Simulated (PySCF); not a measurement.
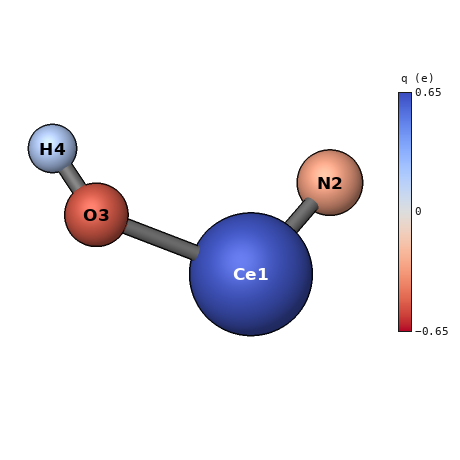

Atoms are coloured by their Mulliken charges. The species is neutral and a spin singlet. Computed geometry: PBE0/def2-SVP with core potentials optimisation. Method: RKS-based PBE0, Ce def2-SVP with ECP28, N def2-SVP, O def2-SVP, H def2-SVP; scalar-relativistic core potentials; density fitting (PySCF 2.14.0).

Give the Mulliken charges atom by atom.

| atom | value (e) |
| --- | --- |
| Ce1 | 0.61 |
| N2 | −0.29 |
| O3 | −0.50 |
| H4 | 0.17 |

Mulliken values depend strongly on the basis set and can even reverse the polarity of a bond. The search tried a few shapes and spins; others may lie lower.

Timing: the PySCF run behind this (4 atoms in its input) took 69 s of wall time on 4 threads (processor not recorded).
